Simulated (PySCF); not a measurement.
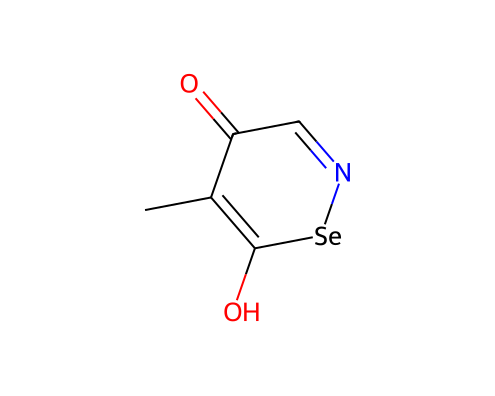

The computed structure is the end point of a GFN2-xTB optimisation. No frequency run is at hand to confirm it as a minimum. Method: B3LYP/pcJ-1 (pcSseg-1 on Se), gas phase (PySCF 2.14.0).

What does the calculation give?

The species is C₅H₅NO₂Se (`Cc1c(O)[se]ncc1=O`).
- dipole moment: 3.56 D
- HOMO energy (Kohn–Sham orbital): −6.73 eV
- LUMO energy (Kohn–Sham orbital): −2.19 eV
- HOMO–LUMO gap: 4.54 eV

The geometry is semi-empirical. Around Se such bond lengths and angles can be off by a tenth of an ångström or more and by several degrees, and values that hang on the shape move with them.

The PySCF run behind this (14 atoms in its input) took 1.8 min of wall time on one thread (processor not recorded).
